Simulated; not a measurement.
# Single-point calculation, with input and output: EuBi

EuBi (4 atoms in the cell), computed with DFT, PBE, plane waves, PAW, spin-polarised.

The structure was built on a prototype by a generator; it need not be a known phase. Figures and captions count atoms from 1; the log counts them from 0 in places.

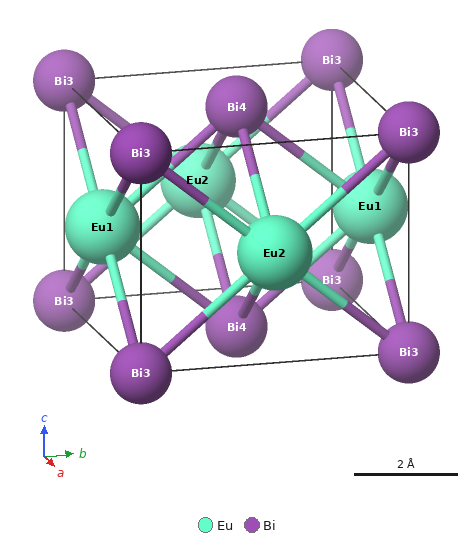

**Figure 1.** The structure as given in the input (ball-and-stick view of the cell of the calculation, seen slightly off an axis; atoms are numbered from 1 in the order of the input). An atom can appear more than once, as a periodic image. Near neighbours in the periodic cell (some may lie outside the picture): Eu has 8 Bi at 3.51 Å; Bi has 8 Eu at 3.51 Å.

Input file
```yaml
crystal:
  lattice:
    - [5.423629429, 0.0, 0.0]
    - [0.0, 5.423629429, 0.0]
    - [0.0, 0.0, 4.450122431]
  atoms:
    - { symbol: Eu, position: [0.5, 0.0, 0.4999627119], spin: 6.0 }
    - { symbol: Eu, position: [0.0, 0.5, 0.5000372881], spin: 6.0 }
    - { symbol: Bi, position: [0.0, 0.0, 0.0] }
    - { symbol: Bi, position: [0.5, 0.5, 0.0] }
basis:
  ecutwfc: 420
  ecutrho_ratio: 9
kpoints:
  mp_grid: { grid: [6, 6, 8], shift: [0.5, 0.5, 0.5] }
hamiltonian:
  xc: pbe
scf:
  occupations: { method: gaussian, width: 0.05 }
output:
  forces: true
  stress: true
  write_density: true
  write_potential: true
  elf: true
  volumetric_format: npy
magnetization:
  spin_polarized: true
```

Command:
```bash
dft run input.yaml --threads 2 --pin off --max-ram 2662MiB --backend cpu --events-out ev --progress --plain --runs-dir out
```

Output
```
Warning: where an SCF of this run starts from atoms to list the orders of its open shells, Eu (sites 0, 1, from 0) starts with 6.32 μB on its 4f shell, in the place of the 6.00 μB that the deck gives it: an open f shell starts with all that it can hold by Hund's first rule. To start from spheres of the given moment, type scf.initial_density.shell_occupations: []
Engine: dft, aarch64-unknown-linux-gnu
Pseudopotentials: kind: paw
Pseudopotential: Eu, paw, valence charge 17, recommended cutoff 420 eV (normal), Eu.paw
Pseudopotential: Bi, paw, valence charge 15, recommended cutoff 420 eV (normal), Bi.paw
Functional definition: PBE
  parameter kappa = 0.804
  parameter beta = 0.06672455060314922
  exchange = pbe_x(kappa = kappa, mu = beta*pi^2/3)
  correlation = pbe_c(beta = beta)
Crystal: 4 atoms, lattice volume = 130.904 Å³
Basis set: ecut = 420 eV, 2579 PW (Γ), exchange–correlation on 120×120×90 points (8 copies of the dense FFT grid, shifted against one another)
Bands: 46, of which v1, the nominal top of the filled ones, is band 32 counted from 1 (31 counted from 0)
Symmetry: 16 space group operations
Space group: P4/nmm (ITA 129), of the structure as read, at distance tolerance 5.1e-5 Å
Magnetic group: BNS 129.411 (UNI 1071), of the structure as read, at distance tolerance 5.1e-5 Å
k-points: 24 of 288
Non-local potential: Eu, projectors of the file, l = 0: 3, l = 1: 2, l = 2: 2, l = 3: 3
Non-local potential: Bi, projectors of the file, l = 0: 2, l = 1: 2, l = 2: 2, l = 3: 2
PAW form: soft (Blöchl's): semilocal exchange-correlation on the pseudo side does not see the compensation charge
PAW one-centre angular grid: Eu, 590 points (default); XC on 64 Gauss nodes
PAW one-centre angular grid: Bi, 590 points (default); XC on 64 Gauss nodes
Initial density: superposition of atomic densities (chi_scale 0.1, normalization cell)
Starting moments: Σ|m| = 12 μB on 2 of 4 sites
Initial wavefunctions: pseudopotential atomic-orbital guess
Functional: x = pbe(κ = 0.804, μ = 0.2195149727645171), c = pbe(β = 0.06672455060314922)
iter 1 solved again at ethr=1.04e-3 eV; its pass at ethr=3.10e-3 eV (dr2=6.66e-1 eV) is discarded
SCF iter   1: F=—  HF=-42327.170810 eV  |F-HF|=—  |Δ(HF+E_count)|=         —  Δρ=3.67e-2 (↑3.67e-2 ↓1.78e-2)  dr2=6.68e-1  dr2_m=8.02e-1  M=13.463 μB ∫|m|=13.622 μB  β_m=0.30  ethr=1.04e-3  ⟨swp⟩=1.1  Hψ=10767  notcnv=0
Mixer restart at iter 1: flushing history
preconditioner: auto → Kerker (q_TF=auto, 2.422 Å⁻¹)  [metal: Δε(μ)=0.032 eV  Ē_g=15.658 eV  σ=0.050 eV  W_gap=0.34  n_scr=30 (ndim 8)  ℏωp=25.1 eV  f_vac=0.000  D(μ)=8.00/eV (n_scr^D=84)]
spin=Collinear: Kerker preconditioning applied to the charge; magnetization (m = ρ↑ − ρ↓) channel mixes plain (no charge-response kernel on spin).
SCF iter   2: F=—  HF=-42327.738185 eV  |F-HF|=—  |Δ(HF+E_count)|=   5.67e-1  Δρ=2.32e-2 (↑2.32e-2 ↓1.27e-2)  dr2=2.66e-1  dr2_m=3.45e-1  M=13.500 μB ∫|m|=13.682 μB  β_m=0.48  ethr=1.04e-3  ⟨swp⟩=3.8  Hψ=4447  notcnv=0
SCF iter   3: F=—  HF=-42328.559615 eV  |F-HF|=—  |Δ(HF+E_count)|=   8.21e-1  Δρ=1.32e-2 (↑1.32e-2 ↓4.30e-3)  dr2=1.54e-1  dr2_m=7.57e-2  M=13.686 μB ∫|m|=13.912 μB  β_m=0.69  ethr=4.15e-4  ⟨swp⟩=3.5  Hψ=5060  notcnv=0  defer=37
SCF iter   4: F=—  HF=-42329.087150 eV  |F-HF|=—  |Δ(HF+E_count)|=   5.28e-1  Δρ=5.76e-3 (↑5.76e-3 ↓2.15e-3)  dr2=9.14e-2  dr2_m=5.72e-3  M=13.857 μB ∫|m|=14.137 μB  β_m=0.84  ethr=2.41e-4  ⟨swp⟩=4.0  Hψ=5684  notcnv=0  defer=45
SCF iter   5: F=—  HF=-42329.193707 eV  |F-HF|=—  |Δ(HF+E_count)|=   1.07e-1  Δρ=8.36e-4 (↑8.36e-4 ↓7.43e-4)  dr2=4.64e-3  dr2_m=1.31e-4  M=13.937 μB ∫|m|=14.207 μB  β_m=0.92  ethr=1.43e-4  ⟨swp⟩=4.3  Hψ=5831  notcnv=0  defer=80
SCF iter   6: F=—  HF=-42329.194679 eV  |F-HF|=—  |Δ(HF+E_count)|=   9.72e-4  Δρ=5.01e-4 (↑5.01e-4 ↓2.91e-4)  dr2=8.67e-4  dr2_m=6.61e-5  M=13.921 μB ∫|m|=14.183 μB  β_m=0.96  ethr=7.26e-6  ⟨swp⟩=2.5  Hψ=3991  notcnv=0  defer=184
SCF iter   7: F=—  HF=-42329.195024 eV  |F-HF|=—  |Δ(HF+E_count)|=   3.45e-4  Δρ=7.96e-5 (↑7.96e-5 ↓7.89e-5)  dr2=4.19e-5  dr2_m=6.56e-7  M=13.922 μB ∫|m|=14.182 μB  β_m=0.98  ethr=1.35e-6  ⟨swp⟩=2.0  Hψ=4095  notcnv=0  defer=184
SCF iter   8: F=—  HF=-42329.194578 eV  |F-HF|=—  |Δ(HF+E_count)|=   4.45e-4  Δρ=7.44e-5 (↑7.44e-5 ↓1.67e-5)  dr2=7.79e-6  dr2_m=1.74e-6  M=13.924 μB ∫|m|=14.185 μB  β_m=0.97  ethr=6.55e-8  ⟨swp⟩=2.0  Hψ=3778  notcnv=0  defer=184
SCF iter   9: F=—  HF=-42329.194589 eV  |F-HF|=—  |Δ(HF+E_count)|=   1.11e-5  Δρ=2.29e-5 (↑2.29e-5 ↓5.36e-6)  dr2=9.71e-7  dr2_m=1.68e-7  M=13.924 μB ∫|m|=14.184 μB  β_m=0.98  ethr=1.22e-8  ⟨swp⟩=2.0  Hψ=3752  notcnv=0  defer=184
SCF iter  10: F=—  HF=-42329.194591 eV  |F-HF|=—  |Δ(HF+E_count)|=   1.34e-6  Δρ=2.29e-6 (↑2.29e-6 ↓1.50e-6)  dr2=1.65e-8  dr2_m=1.21e-9  M=13.924 μB ∫|m|=14.184 μB  β_m=0.99  ethr=1.52e-9  ⟨swp⟩=2.0  Hψ=3764  notcnv=0  defer=184
SCF iter  11: F=-42329.194591 eV  HF=-42329.194591 eV  |F-HF|=5.02e-8  |Δ(HF+E_count)|=   1.62e-8  Δρ=6.25e-6 (↑6.25e-6 ↓5.77e-7)  dr2=5.35e-8  dr2_m=1.16e-8  M=13.924 μB ∫|m|=14.185 μB  ethr=2.59e-11  ⟨swp⟩=14.1  Hψ=17283  notcnv=0
SCF 1 converged in 11 iterations: F = -42329.194591 eV  dr2 = 5.35e-8
  greatest PAW one-centre occupation: 1.000 electrons in one spin orbital (limit 2), on the Eu atom at site 1 (counted from 0), in its partial waves of l = 0
```

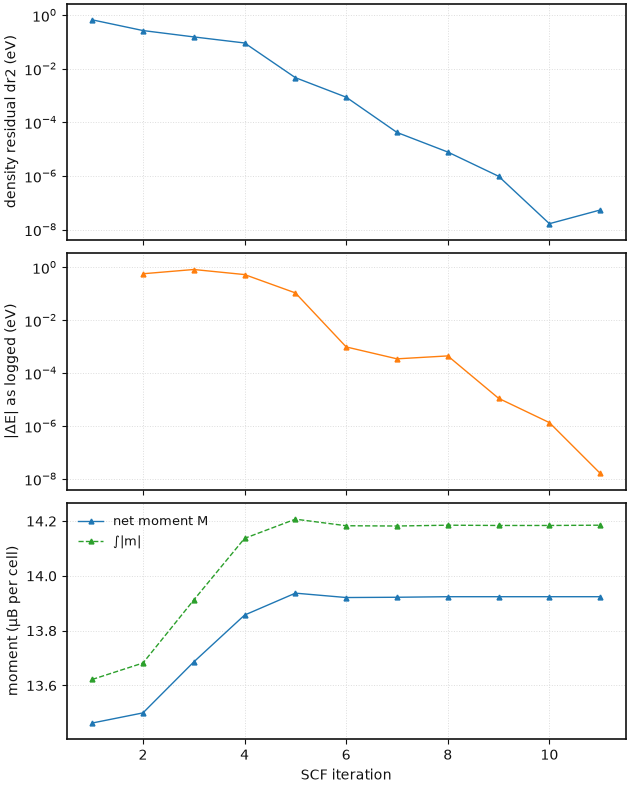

**Figure 2.** Convergence of the self-consistent field: density residual dr2, size of the energy change and magnetic moment against the SCF iteration. The residual comes down, with one marked jump up, by a factor of about 3, at step 11. The net moment goes from 13.5 to 13.9 μB per cell.

```
SCF converged after 11 iterations
Magnetization: 13.9241 μB (38.9621 up, 25.0379 down)
Absolute magnetization: 14.1876 μB (∫|ρ↑−ρ↓|, with the PAW one-centre terms)
Spin contamination: 0.1237 ħ² per cell (⟨S²⟩ above its minimum at these occupations)
Per-site moments (μB) at R_I (Å): [(6.873568192415584, 1.4469344088267364), (6.873568192415584, 1.4469344088267364), (-0.05729472215074499, 1.4469344088267364), (-0.05729472215074517, 1.4469344088267364)]
Free energy (F): -42329.194591 eV
Harris-Foulkes:  -42329.194591 eV  (|F-HF|=5.02e-8)
Internal energy: -42329.191037 eV  (E = F + TS)
E sigma→0 (E₀):  -42329.192814 eV
Entropy (-TS):   -0.003554 eV (-0.888 meV/atom)
Fermi energy:    11.582627 eV
--- Per-component energies (eV) ---
  E_band       = -164.179653
  E_kinetic    = 1311.999485
  E_local      = -6716.224054  (includes V_loc(G=0)·N_el)
  E_nonlocal   = 2060.699187
  E_hartree    = 2445.181117
  E_xc         = -658.096908
  E_vxc        = -696.013733  (∫ρ·V_xc dr)
  E_paw        = -34101.785692  (= ΣΔE_a)
  E_vpaw       = -1014.986823  (= ΣTr[D̂ρ^β])
  E_aug_tail   = 0.000065  (compensation charges beyond the density's cutoff)
  E_ewald      = -6670.964237
  E_smearing   = -0.003554  (= −TS)
  E_closure    = 0.000000  (closes the sum)
  Σ components = -42329.194591   (vs F -42329.194591, Δ=0.00e0)
--- Forces (eV/Å), atoms counted from 1 ---
  atom   1  Eu     0.00000000     0.00000000     0.00026743
  atom   2  Eu     0.00000000     0.00000000    -0.00026743
  atom   3  Bi     0.00000000     0.00000000     0.00000000
  atom   4  Bi     0.00000000     0.00000000     0.00000000
  max |Σ_I F_I| component: 5.42e-20 eV/Å
--- Stress (GPa, compression-positive) ---
        0.159628       0.000000       0.000000
        0.000000       0.159628       0.000000
        0.000000       0.000000      -0.243362
  P = ⅓ Tr σ = 0.0253 GPa (0.253 kbar)
--- Band table (eV; the first three rows and the last of 48) ---
  k-point 0 ↑: bands = ["-29.9664", "-29.9404", "-10.7908", "-10.7898", "-10.7560", "-10.7332", "-10.7308", "-10.7163", "-10.7137", "-10.7043", "-10.7019", "-10.6712", "-8.8987", "-8.8763", "-8.7016", "-8.6608", "-8.6377", "-8.6369", "0.2525", "1.6946", "8.7797", "9.1290", "10.0899", "10.7883", "10.9071", "11.0615", "11.0933", "11.1049", "11.1291", "11.1295", "11.1428", "11.1610", "11.2060", "11.2174", "11.2295", "11.2477", "11.2531", "11.3487", "11.8175", "12.0070", "12.0095", "12.4355", "12.8106", "13.0460", "13.2631", "14.1949"]
  k-point 1 ↑: bands = ["-29.9658", "-29.9399", "-10.7961", "-10.7896", "-10.7558", "-10.7396", "-10.7378", "-10.7193", "-10.7171", "-10.7042", "-10.6986", "-10.6676", "-8.8866", "-8.8648", "-8.7285", "-8.6549", "-8.6474", "-8.6315", "0.3991", "1.7774", "8.6444", "8.8261", "8.8994", "10.1675", "10.9496", "11.0811", "11.0906", "11.1305", "11.1316", "11.1358", "11.1488", "11.1538", "11.2019", "11.2069", "11.2214", "11.2287", "11.2289", "11.4000", "11.4173", "12.1157", "12.3634", "12.4585", "13.1388", "13.5681", "13.6835", "14.4612"]
  k-point 2 ↑: bands = ["-29.9651", "-29.9393", "-10.8034", "-10.7893", "-10.7555", "-10.7487", "-10.7475", "-10.7236", "-10.7218", "-10.7041", "-10.6939", "-10.6625", "-8.8696", "-8.8485", "-8.7660", "-8.6612", "-8.6466", "-8.6238", "0.6243", "1.9036", "7.7687", "8.4574", "8.6325", "9.2752", "10.9806", "11.1042", "11.1143", "11.1322", "11.1341", "11.1454", "11.1619", "11.1654", "11.1944", "11.1973", "11.1983", "11.2156", "11.2282", "11.2914", "11.4609", "12.0025", "12.0642", "13.1405", "13.7942", "14.2273", "14.2962", "15.4136"]
  k-point 23 ↓: bands = ["-26.8654", "-26.8630", "-10.7817", "-10.7786", "-10.7688", "-10.7630", "-10.7480", "-10.7465", "-10.7298", "-10.7282", "-10.6841", "-10.6815", "-6.6595", "-6.6407", "-6.4629", "-6.4505", "-6.2789", "-6.2581", "1.1643", "1.2373", "8.6145", "8.7581", "9.3063", "9.4720", "12.0570", "12.1504", "12.6551", "13.2520", "14.8581", "15.0081", "15.0164", "15.1537", "15.5318", "15.5323", "15.5372", "15.5795", "15.6450", "15.7390", "15.7739", "15.7809", "15.9355", "15.9436", "15.9456", "15.9570", "15.9762", "15.9883"]
```

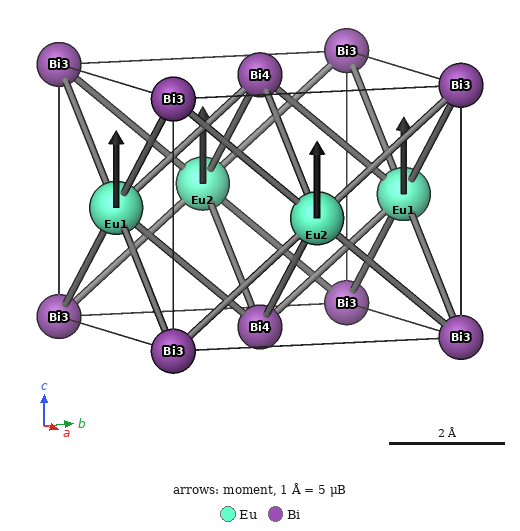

**Figure 3.** Magnetic moments of the sites as black arrows (ball-and-stick view of the cell of the calculation, seen slightly off an axis; atoms are numbered from 1 in the order of the input); small moments hardly show. The run is collinear, so the axis drawn is arbitrary. Site moments: Eu1, Eu2 (6.87 μB); Bi3, Bi4 (−0.06 μB). They are counted near the atoms and needn't add up to the moment of the cell.

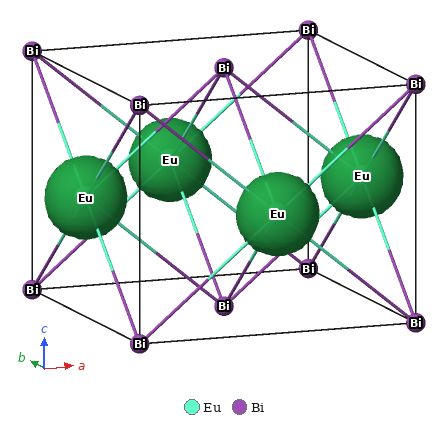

**Figure 4.** Isosurfaces of the spin density at +0.6 (green) and −0.6 e/Å³ (red), seen slightly off an axis. Sticks mark near contacts. The outline is the calculation cell. The cell of the calculation (4 atoms) carries 13.9 μB net. Only one sign reaches the isovalue. Core electrons are frozen (PAW), so the fields are smoothed inside the atomic spheres.

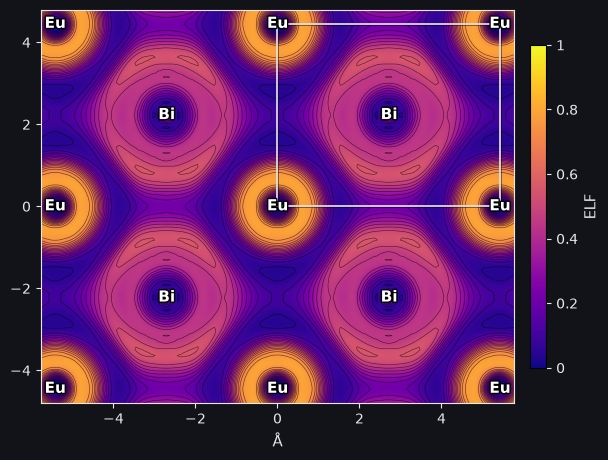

**Figure 5.** ELF on the (010) plane of the calculation cell. The section cuts through Eu and Bi sites. Eu–Bi (3.51 Å): the ELF peaks at about 0.50 in the valence shell of Bi, 1.4 Å from its nucleus, and drops to about 0.10 between the two atoms; no localised pair between them. The strong features right at Eu lie inside the PAW spheres (semicore, d or f shells) and say nothing about bonding.

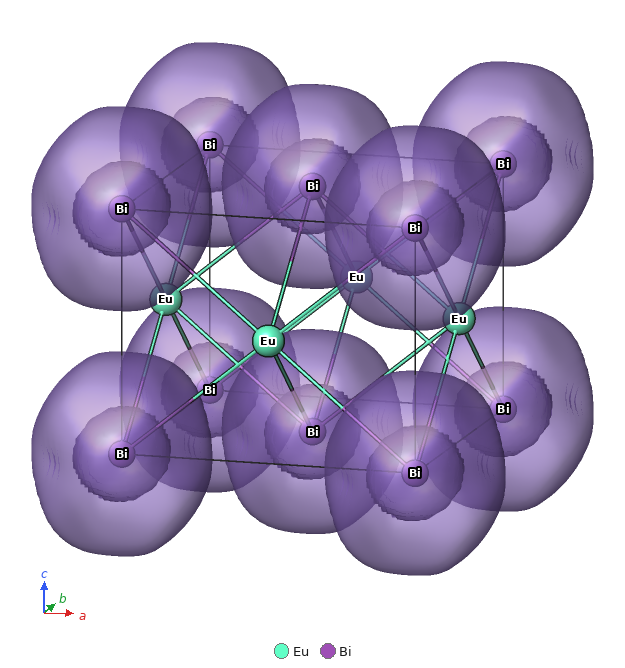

**Figure 6.** Isosurface of the electron localisation function at 0.4 (purple), seen slightly off an axis. Core shells and regions of very low density are left out. Sticks mark near contacts. The outline is the calculation cell. Along the contacts the grid gives the following. Eu–Bi (3.51 Å): the ELF peaks at about 0.50 in the valence shell of Bi, 1.4 Å from its nucleus, and drops to about 0.10 between the two atoms; no localised pair between them.

Key numbers

| quantity | value |
| --- | --- |
| outcome | converged |
| space group (tolerance 0.01 Å) | P4/mmm (123) |
| electrons treated | 64 |
| free energy | −42329.1946 eV |
| Fermi energy | 11.583 eV |
| net moment of the cell | 13.92 μB |
| integrated absolute moment | 14.19 μB |
| pressure | 0.03 GPa |
| largest force (length of the vector) | under 0.001 eV/Å |
| hardware | 2 threads of Arm Neoverse V2, 24 GiB of memory available, shared host |
| wall time | 18 s (CPU time 35 s) |
| peak memory | 0.69 GiB |

Remarks

Settings chosen away from the usual ones: basis.ecutrho_ratio = 9, kpoints.mp_grid.shift = [0.5, 0.5, 0.5]. Spin–orbit coupling is left out, which matters for Bi.
